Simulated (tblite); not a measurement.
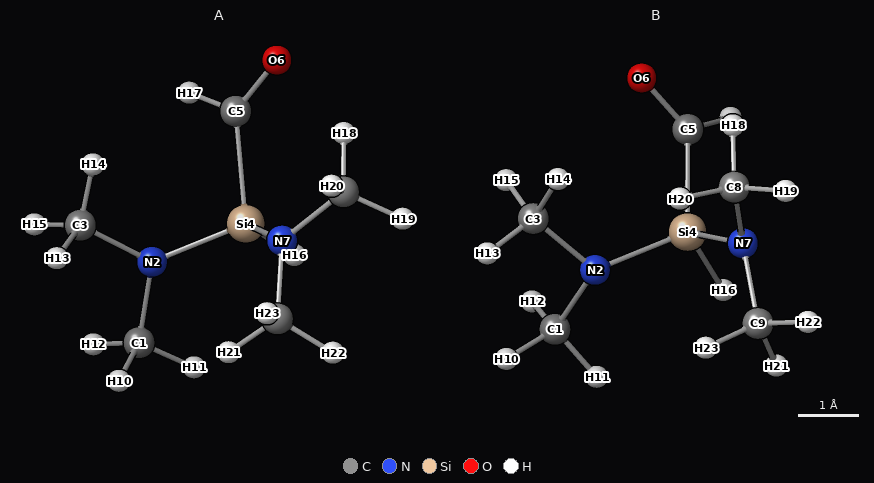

Two geometries of C₅H₁₄N₂OSi, drawn at one scale. One is the start of a relaxation, the other its converged end. Style: ball-and-stick. Shown from a free direction.

These are results of tblite, GFN2-xTB geometry optimisation, gas phase, not measurements. 

> Which one is relaxed?

Structure A is the relaxed one. The atom that moves furthest after the best rigid fit is H21 (2.00 Å). Largest moves by element: H 2.00 Å, O 1.42 Å, C 0.82 Å, N 0.56 Å, Si 0.25 Å. Among the contacts that change: Si4–C5 1.863 → 1.914 Å, C1–N2 1.484 → 1.439 Å, N7–C9 1.476 → 1.446 Å, C5–O6 1.235 → 1.205 Å. Among the angles between lasting bonds that change: N2–Si4–N7 103.5° → 114.7°, N7–Si4–H16 105.1° → 116.2°, N2–Si4–C5 115.8° → 105.2°. Among other motions, groups turn about Si4–C5 by about 110°. After 276 geometry steps the energy has fallen by 55.2 kJ/mol. Cost: 4.5 s on 1 thread of Arm Neoverse N1, on a shared host.
